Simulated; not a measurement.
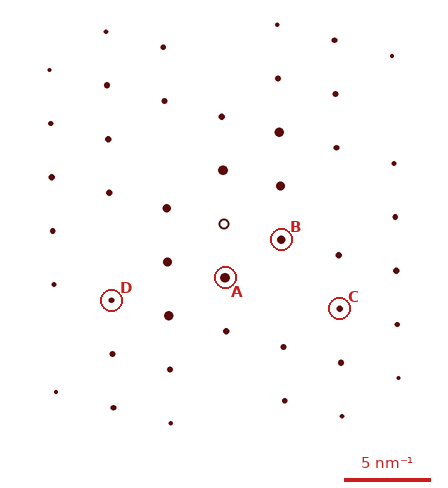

Simulated selected-area electron diffraction pattern (200 kV, kinematic approximation, thin crystal, B = 0.8 Å² for all atoms). The zone axis points towards the electron source and the pattern is seen from the source side.

The sample is CmC, space group P6_3/mmc (No. 194), a = 3.839 Å, c = 11.646 Å (hexagonal axes). Structure: coordinates from a relaxation at fixed volume with the program, DFT PBEsol, scalar-relativistic, plane waves, PAW; the starting structure was generated, so it need not be a known form of this composition.

Spot A is indexed 0 -1 1 and spot B 1 -1 -2.

> Index the other marked spots.

C = A + 2B = 2 -3 -3 (d = 1.196 Å). D = 2A − 2B = -2 0 6 (d = 1.263 Å).

> Which zone axis is this?

The cross product of A and B is parallel to [311]; every spot obeys hu + kv + lw = 0.

Run time: the PBEsol fixed-volume relaxation behind this (4 atoms in its input) took 15 s of wall time on 4 threads (processor not recorded). The program was a development build.
